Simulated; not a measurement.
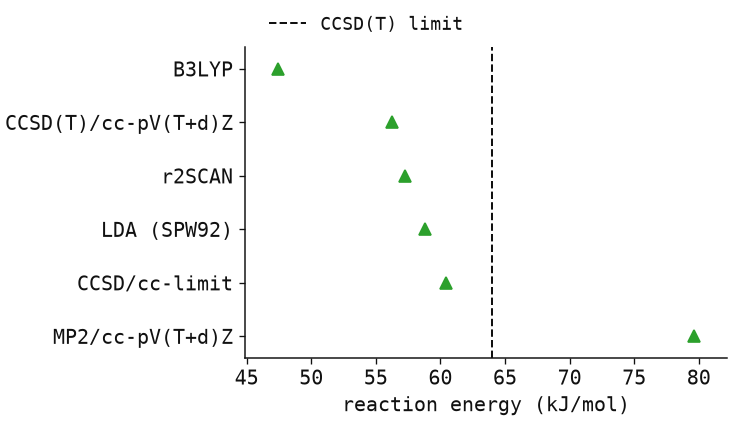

Electronic reaction energy of AlH₃O ([OH][AlH2]) + CH₃ ([CH3]) [doublet] → AlH₂O ([O][AlH2]) [doublet] + CH₄ (C) (SMILES in brackets) at several levels (functionals in def2-TZVPP unless a basis is named), isolated molecules at PBE0-D4 triple-zeta geometries, minima by their frequencies, no zero-point or thermal terms. The line is frozen-core CCSD(T) at the basis limit (scheme: direct). The distance of CCSD(T)/cc-pV(T+d)Z and MP2/cc-pV(T+d)Z to the limit includes basis error. The limit lies 6.1 kJ/mol from CCSD(T)/def2-TZVPP, so the line itself is uncertain by a part of that.

Question: What do zero-point energy and temperature add?

Answer: Zero-point change 7.6 kJ/mol; at 298.15 K and 1 bar the CCSD(T) limit plus thermal terms gives an enthalpy of reaction of 70.4 and a free energy of 74.2 kJ/mol (harmonic PBE0-D4 modes, ideal gas).

Question: Give the values.

Answer:
```
              level  kJ/mol  less CCSD(T) limit
              B3LYP    47.4               −16.5
CCSD(T)/cc-pV(T+d)Z    56.3                −7.7
             r2SCAN    57.2                −6.7
        LDA (SPW92)    58.8                −5.1
      CCSD/cc-limit    60.4                −3.6
    MP2/cc-pV(T+d)Z    79.6                15.7
      CCSD(T) limit    64.0                 0.0
```
